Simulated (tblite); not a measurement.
**Run report: C$_{3}$H$_{11}$NO$_{2}$SSi$_{2}$, geometry relaxation (part 1 of 4)**

System: C$_{3}$H$_{11}$NO$_{2}$SSi$_{2}$.
Method: GFN2-xTB geometry optimisation, gas phase (tblite 0.8.0).

It belongs to a series of runs on one base structure; here: H on C replaced by SO2CH3.

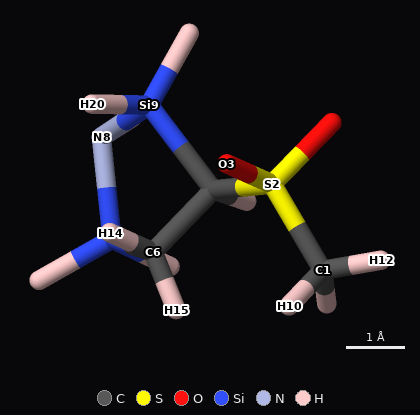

*The starting structure (stick view, seen at a tilt; atoms are numbered from 1 in the order of the input).*

The input
```
{"job": {"kind": "relax", "xc": "GFN2-xTB", "basis": "xTB"}, "charge": 0, "multiplicity": 1}
C     -2.822600     0.296100    -0.606200
S     -1.590800    -0.908000    -0.241200
O     -1.818800    -1.489500     1.114300
O     -1.733900    -1.999100    -1.283500
C      0.014000    -0.235600    -0.372000
C      0.280800     0.923900     0.560100
Si     2.023500     1.342700    -0.051900
N      2.810600    -0.264400    -0.148800
Si     1.408300    -1.368300     0.155500
H     -3.150500     0.750300     0.360500
H     -2.404800     1.116900    -1.218800
H     -3.681500    -0.139200    -1.135700
H      0.207200     0.136300    -1.382300
H      0.360800     0.495900     1.578200
H     -0.409000     1.759900     0.445500
H      2.687700     2.249200     0.890200
H      1.901300     1.935200    -1.407100
H      3.148200    -0.415700    -1.111200
H      1.473000    -2.609200    -0.580400
H      1.291200    -1.566600     1.612600
```

The first line tells a small driver script what to run in tblite; the rest is the geometry in Å.

Machine: 1 CPU thread, shared host.

Command:
```bash
OMP_NUM_THREADS=1 python <driver script> task.json out
```

Log
```
step      E/eV     max force
  0    -810.25942    5.628
  1    -810.71010    1.575
  2    -810.80168    1.015
  3    -810.92460    0.769
  4    -810.97889    0.898
  5    -811.03409    0.667
  6    -811.07419    0.462
  7    -811.10198    0.441
  8    -811.13020    0.390
  9    -811.16176    0.422
 10    -811.19606    0.457
 11    -811.23344    0.429
 12    -811.26845    0.549
 13    -811.29894    0.431
 14    -811.29975    1.565
 15    -811.33902    0.279
 16    -811.35420    0.212
 17    -811.37606    0.228
 18    -811.38396    0.210
 19    -811.39565    0.215
 20    -811.40243    0.203
 21    -811.41049    0.275
 22    -811.41864    0.272
 23    -811.42862    0.295
 24    -811.43981    0.237
 25    -811.45359    0.293
 26    -811.46582    0.311
 27    -811.47967    0.265
 28    -811.49507    0.274
 29    -811.51234    0.319
 30    -811.52879    0.302
 31    -811.54397    0.329
 32    -811.55740    0.332
 33    -811.56948    0.257
 34    -811.58229    0.274
 35    -811.59378    0.423
 36    -811.60443    0.195
 37    -811.61056    0.225
 38    -811.61445    0.194
 39    -811.61755    0.142
 40    -811.62306    0.141
 41    -811.62567    0.132
 42    -811.62983    0.115
 43    -811.63212    0.097
 44    -811.63375    0.100
 45    -811.63521    0.098
 46    -811.63712    0.100
 47    -811.63906    0.124
 48    -811.64048    0.107
 49    -811.64151    0.089
 50    -811.64253    0.082
 51    -811.64376    0.065
 52    -811.64478    0.069
 53    -811.64556    0.058
 54    -811.64630    0.090
 55    -811.64714    0.092
 56    -811.64796    0.056
 57    -811.64858    0.057
 58    -811.64902    0.049
 59    -811.64946    0.066
 60    -811.65001    0.062
 61    -811.65067    0.061
 62    -811.65142    0.063
 63    -811.65226    0.077
 64    -811.65319    0.088
 65    -811.65428    0.099
 66    -811.65540    0.104
 67    -811.65632    0.062
 68    -811.65689    0.049
 69    -811.65726    0.042
 70    -811.65758    0.046
 71    -811.65803    0.054
 72    -811.65865    0.068
 73    -811.65926    0.056
 74    -811.65968    0.051
 75    -811.65995    0.048
 76    -811.66020    0.042
 77    -811.66051    0.044
 78    -811.66088    0.043
 79    -811.66126    0.058
 80    -811.66164    0.055
 81    -811.66203    0.052
 82    -811.66240    0.046
 83    -811.66279    0.045
 84    -811.66316    0.049
 85    -811.66360    0.052
 86    -811.66400    0.053
 87    -811.66451    0.054
 88    -811.66504    0.056
 89    -811.66564    0.073
 90    -811.66621    0.098
 91    -811.66678    0.065
 92    -811.66738    0.066
 93    -811.66821    0.061
 94    -811.66880    0.060
 95    -811.66984    0.074
 96    -811.67089    0.077
 97    -811.67164    0.125
 98    -811.67277    0.066
 99    -811.67353    0.056
100    -811.67429    0.074
101    -811.67486    0.064
102    -811.67558    0.065
103    -811.67632    0.070
104    -811.67706    0.082
105    -811.67772    0.079
106    -811.67839    0.074
107    -811.67897    0.052
108    -811.67933    0.032
109    -811.67949    0.037
110    -811.67978    0.036
111    -811.68005    0.038
112    -811.68037    0.044
113    -811.68062    0.048
114    -811.68078    0.030
115    -811.68086    0.027
116    -811.68094    0.024
117    -811.68102    0.036
118    -811.68113    0.033
119    -811.68132    0.025
120    -811.68144    0.026
121    -811.68156    0.022
122    -811.68165    0.018
123    -811.68172    0.020
124    -811.68178    0.017
125    -811.68185    0.023
126    -811.68191    0.019
127    -811.68197    0.019
128    -811.68203    0.017
129    -811.68206    0.012
130    -811.68208    0.013
131    -811.68210    0.013
132    -811.68214    0.019
133    -811.68219    0.021
134    -811.68225    0.016
135    -811.68229    0.013
136    -811.68232    0.010
```

Trajectory as extended XYZ (Å, eV, eV/Å), 41 of the 137 frames kept, from step=0 to step=136
```
20
Properties=species:S:1:pos:R:3:forces:R:3 step=0 energy=-810.25942
C    -2.8226    0.2961   -0.6062   -1.0690   2.0260   0.2980
S    -1.5908   -0.9080   -0.2412   -0.8560  -5.5620   0.0190
O    -1.8188   -1.4895    1.1143    0.5580   1.6860  -1.8130
O    -1.7339   -1.9991   -1.2835    0.5350   2.5170   1.6180
C     0.0140   -0.2356   -0.3720    0.4590   1.0060  -0.1490
C     0.2808    0.9239    0.5601    0.3860  -0.1830   0.1350
Si    2.0235    1.3427   -0.0519    1.0830   0.3610   0.1000
N     2.8106   -0.2644   -0.1488   -1.6580   0.2340  -0.7830
Si    1.4083   -1.3683    0.1555    0.8690  -0.8510   0.3100
H    -3.1505    0.7503    0.3605    0.1520  -0.4870  -0.7510
H    -2.4048    1.1169   -1.2188   -0.0910  -0.5920   0.2090
H    -3.6815   -0.1392   -1.1357    0.5160  -0.0030   0.3470
H     0.2072    0.1363   -1.3823   -0.7080  -0.4920  -0.1910
H     0.3608    0.4959    1.5782   -0.5930   0.9000  -0.3080
H    -0.4090    1.7599    0.4455   -0.1640  -0.2360   0.4070
H     2.6877    2.2492    0.8902    0.0880  -0.2110  -0.1230
H     1.9013    1.9352   -1.4071    0.0550  -0.0380   0.2470
H     3.1482   -0.4157   -1.1112    0.1580   0.0300   0.9090
H     1.4730   -2.6092   -0.5804    0.1280  -0.1170  -0.2030
H     1.2912   -1.5666    1.6126    0.1520   0.0110  -0.2780
20
Properties=species:S:1:pos:R:3:forces:R:3 step=3 energy=-810.92460
C    -2.8462    0.3370   -0.5972    0.4290  -0.2740   0.0000
S    -1.5981   -0.9827   -0.2499   -0.1070  -0.2220   0.5050
O    -1.8055   -1.4481    1.1135    0.1340   0.3210  -0.6860
O    -1.7183   -1.9771   -1.2948    0.1190   0.2710   0.2040
C     0.0251   -0.2286   -0.3671    0.0430  -0.0900  -0.1440
C     0.3055    0.9331    0.5522    0.0240   0.0080  -0.1340
Si    2.0661    1.3656   -0.0498   -0.3440   0.2340   0.0050
N     2.7105   -0.2506   -0.1827   -0.0750   0.0420  -0.2530
Si    1.4344   -1.4022    0.1611   -0.5370  -0.2820  -0.1670
H    -3.1544    0.7385    0.3473   -0.1380   0.1170   0.2840
H    -2.4000    1.0974   -1.2176    0.1270   0.0580  -0.0980
H    -3.6598   -0.1357   -1.1165   -0.1950  -0.1190  -0.0510
H     0.1564    0.1049   -1.4029   -0.4080  -0.3670   0.0540
H     0.3216    0.5524    1.5723   -0.1790   0.3660   0.0840
H    -0.4157    1.7419    0.4731   -0.0910   0.0290   0.0310
H     2.7060    2.2430    0.8923    0.4090   0.1100   0.2390
H     1.9083    1.9356   -1.3913    0.1260   0.1550  -0.0250
H     3.1693   -0.4178   -1.0666    0.3310  -0.0720   0.2870
H     1.4852   -2.6261   -0.5992    0.1690  -0.1790  -0.1970
H     1.3044   -1.5697    1.6016    0.1630  -0.1030   0.0620
20
Properties=species:S:1:pos:R:3:forces:R:3 step=7 energy=-811.10198
C    -2.8238    0.3262   -0.5856   -0.2160   0.1360  -0.0340
S    -1.5887   -0.9777   -0.2441   -0.1290   0.1780   0.2440
O    -1.7955   -1.4167    1.1078   -0.1050  -0.2260   0.2580
O    -1.6944   -1.9566   -1.2937    0.0040  -0.1530  -0.0400
C     0.0132   -0.2412   -0.3670   -0.1780   0.1450   0.1150
C     0.3007    0.9444    0.5331   -0.2220   0.1050   0.0350
Si    2.0551    1.4086   -0.0396    0.0360  -0.1420  -0.0180
N     2.6148   -0.2377   -0.2351   -0.0320  -0.0300   0.0350
Si    1.3837   -1.4487    0.1328    0.1750   0.1400  -0.0980
H    -3.1658    0.7409    0.3596    0.1550  -0.0310  -0.1470
H    -2.3788    1.0845   -1.2235   -0.0270  -0.0790   0.1060
H    -3.6564   -0.1436   -1.1011    0.1080  -0.0020   0.0440
H     0.0617    0.0277   -1.4192    0.0530   0.0040  -0.0420
H     0.2748    0.6411    1.5792    0.1010  -0.1450  -0.0070
H    -0.4364    1.7382    0.4794   -0.1430   0.1810  -0.3760
H     2.7817    2.2456    0.9232    0.0150  -0.2110  -0.1290
H     1.9361    1.9724   -1.3900    0.1040   0.2290   0.0470
H     3.2504   -0.4329   -0.9893    0.2390  -0.0190   0.2490
H     1.5219   -2.6695   -0.6464    0.0270   0.0690  -0.0200
H     1.3405   -1.5943    1.5972    0.0340  -0.1480  -0.2230
20
Properties=species:S:1:pos:R:3:forces:R:3 step=10 energy=-811.19606
C    -2.8325    0.3284   -0.5831    0.0830  -0.1030   0.0650
S    -1.6074   -0.9683   -0.2092   -0.0680  -0.2960   0.1470
O    -1.8116   -1.4391    1.1352   -0.1460   0.0160   0.1100
O    -1.6798   -1.9455   -1.2646   -0.1080  -0.1790  -0.0660
C    -0.0231   -0.2264   -0.3536    0.2180  -0.1330  -0.0020
C     0.2554    0.9689    0.5271    0.3620   0.2110  -0.1820
Si    2.0368    1.4113   -0.0382    0.1410   0.0330  -0.2070
N     2.5835   -0.2370   -0.2611    0.0870   0.1030  -0.1450
Si    1.3635   -1.4501    0.0928    0.1790   0.0010   0.0280
H    -3.1496    0.7455    0.3538   -0.1270   0.1660   0.2180
H    -2.3682    1.0706   -1.2130    0.0320   0.0580  -0.0990
H    -3.6493   -0.1541   -1.0927   -0.1500  -0.0380  -0.0790
H     0.0186   -0.0159   -1.4241    0.0100   0.2020   0.1320
H     0.2685    0.6643    1.5793   -0.2010   0.0920  -0.2220
H    -0.4731    1.7729    0.4088    0.0410  -0.0610  -0.0080
H     2.8320    2.2093    0.9212   -0.1760  -0.2880  -0.1900
H     1.9728    2.0403   -1.3834    0.0430   0.0260   0.3030
H     3.3423   -0.4454   -0.8969   -0.0880   0.0800   0.4210
H     1.5484   -2.6797   -0.6780   -0.0760   0.2280   0.0110
H     1.3676   -1.6392    1.5572   -0.0540  -0.1190  -0.2350
20
Properties=species:S:1:pos:R:3:forces:R:3 step=14 energy=-811.29975
C    -2.8369    0.3154   -0.5537   -0.0180   0.0010   0.0600
S    -1.6324   -1.0105   -0.1366    0.1120   0.2420  -0.1550
O    -1.8756   -1.4679    1.2096    0.0240   0.0480  -0.2240
O    -1.6838   -1.9710   -1.2147   -0.1380  -0.1320   0.3120
C    -0.0399   -0.2322   -0.3282   -0.0920   0.0380  -0.1490
C     0.2479    1.0363    0.4617   -0.3010  -0.4230  -0.0210
Si    2.0378    1.4290   -0.0779   -0.0750  -0.0030   0.1520
N     2.5247   -0.2094   -0.3526    1.4540  -0.4230  -0.3940
Si    1.3657   -1.4500    0.0223    0.0370   0.0600   0.0390
H    -3.1538    0.7847    0.3761   -0.0390  -0.1210  -0.2430
H    -2.3465    1.0381   -1.2085   -0.1270  -0.2450   0.1570
H    -3.6583   -0.1697   -1.0797    0.1130   0.1750   0.2150
H    -0.0743   -0.0518   -1.4030    0.0450   0.1330   0.0210
H     0.1970    0.7619    1.5192    0.0420   0.2120  -0.0380
H    -0.5131    1.8081    0.2907    0.3090  -0.0820  -0.0540
H     2.8973    2.0811    0.8906    0.0600   0.0840   0.2780
H     2.0508    2.1797   -1.3157   -0.0350   0.1920  -0.3770
H     3.5012   -0.4492   -0.6153   -1.2010   0.3440   0.4300
H     1.5812   -2.6555   -0.7522   -0.0840   0.0090  -0.2450
H     1.4059   -1.7566    1.4455   -0.0870  -0.1070   0.2380
20
Properties=species:S:1:pos:R:3:forces:R:3 step=17 energy=-811.37606
C    -2.8335    0.3077   -0.5429   -0.0490   0.0310  -0.0290
S    -1.6272   -1.0073   -0.1386   -0.1430   0.0040   0.0280
O    -1.8838   -1.4634    1.2011    0.1090   0.0840   0.1230
O    -1.7015   -1.9926   -1.1858   -0.0570  -0.1550  -0.0480
C    -0.0388   -0.2405   -0.3371   -0.0130  -0.0610  -0.0740
C     0.2436    1.0155    0.4453    0.0830   0.0840   0.0970
Si    2.0371    1.4288   -0.0818    0.1170   0.0690  -0.0480
N     2.5458   -0.2112   -0.3662    0.1030  -0.0190   0.0370
Si    1.3760   -1.4449    0.0191    0.0980  -0.0990   0.0880
H    -3.1644    0.7857    0.3692    0.0020  -0.0450   0.0190
H    -2.3526    1.0188   -1.2011    0.0410   0.0220  -0.0240
H    -3.6586   -0.1590   -1.0639   -0.0550  -0.0480   0.0720
H    -0.0775   -0.0334   -1.4000    0.0520   0.0340  -0.2190
H     0.1862    0.7909    1.5066    0.0650  -0.0440   0.1690
H    -0.4882    1.8032    0.2744    0.0230   0.0750  -0.2100
H     2.9011    2.0687    0.9082   -0.0880   0.0080   0.1020
H     2.0549    2.2067   -1.3301   -0.0330  -0.0500   0.0100
H     3.5057   -0.4402   -0.5675   -0.1120   0.0580   0.0940
H     1.5726   -2.6425   -0.7810   -0.0740   0.0720  -0.1680
H     1.3981   -1.7804    1.4498   -0.0670  -0.0180  -0.0180
20
Properties=species:S:1:pos:R:3:forces:R:3 step=20 energy=-811.40243
C    -2.8389    0.3036   -0.5352   -0.0220  -0.0200  -0.0360
S    -1.6396   -1.0173   -0.1293    0.1030  -0.0680  -0.0050
O    -1.8859   -1.4540    1.2206    0.1430   0.1340   0.0530
O    -1.7254   -2.0273   -1.1566   -0.0510   0.0570   0.0560
C    -0.0390   -0.2497   -0.3494    0.0580   0.0950  -0.0140
C     0.2485    1.0173    0.4330    0.0280   0.0280  -0.0460
Si    2.0484    1.4348   -0.0952   -0.0350  -0.0180   0.0710
N     2.5574   -0.2078   -0.3772   -0.1010   0.0210   0.1470
Si    1.3934   -1.4470    0.0144   -0.1580   0.0170  -0.0940
H    -3.1715    0.7876    0.3712    0.0490  -0.0110   0.0830
H    -2.3501    1.0033   -1.1981    0.0170   0.0470  -0.0410
H    -3.6699   -0.1602   -1.0437   -0.1060  -0.0870  -0.0260
H    -0.0809   -0.0188   -1.4152    0.0360  -0.1310   0.0240
H     0.1784    0.8169    1.5040    0.0350  -0.0220  -0.0700
H    -0.4691    1.8123    0.2186    0.0470  -0.0260  -0.0630
H     2.8980    2.0417    0.9283   -0.0730   0.0540   0.0590
H     2.0643    2.2389   -1.3297   -0.0040  -0.1090   0.0560
H     3.5293   -0.4294   -0.4851    0.0760  -0.0140  -0.0060
H     1.5598   -2.6171   -0.8330   -0.0240   0.0510  -0.1210
H     1.3876   -1.8172    1.4351   -0.0200   0.0030  -0.0240
20
Properties=species:S:1:pos:R:3:forces:R:3 step=24 energy=-811.43981
C    -2.8514    0.2958   -0.5407    0.0400  -0.0430   0.0820
S    -1.6274   -1.0153   -0.1286   -0.0510   0.1990   0.0390
O    -1.8249   -1.3961    1.2463    0.0750   0.0240   0.0060
O    -1.7603   -2.0520   -1.1236    0.1040   0.0410   0.1050
C    -0.0286   -0.2416   -0.3723   -0.0930  -0.1020  -0.0040
C     0.2626    1.0171    0.4189   -0.0650  -0.0150  -0.1400
Si    2.0574    1.4359   -0.0763    0.0380  -0.0330   0.0440
N     2.5581   -0.2090   -0.3315    0.1700  -0.0800   0.0790
Si    1.3744   -1.4539    0.0007    0.1190  -0.0200   0.0130
H    -3.1594    0.7726    0.3839    0.0560  -0.0230  -0.0950
H    -2.3543    0.9995   -1.2038   -0.1970  -0.1130   0.0450
H    -3.7004   -0.1795   -1.0249    0.1740   0.0840   0.0320
H    -0.0590   -0.0363   -1.4410    0.0010   0.0260  -0.0130
H     0.1914    0.8216    1.4928   -0.1220   0.0060  -0.2030
H    -0.4328    1.8138    0.1625   -0.1010   0.0670   0.1230
H     2.8599    2.0576    0.9771   -0.0440   0.0510  -0.0120
H     2.0598    2.2124   -1.3266    0.0700  -0.0530   0.0570
H     3.5365   -0.4209   -0.4447   -0.1310  -0.0510   0.0280
H     1.5316   -2.5777   -0.9158   -0.0180   0.0670   0.0020
H     1.3620   -1.8334    1.4252   -0.0260  -0.0330  -0.1880
```

Run time: the GFN2-xTB geometry optimisation behind this (20 atoms in its input) took 1.2 s of wall time on one thread of Arm Neoverse V2, with a peak memory of 0.18 GiB. The machine was shared with other jobs.
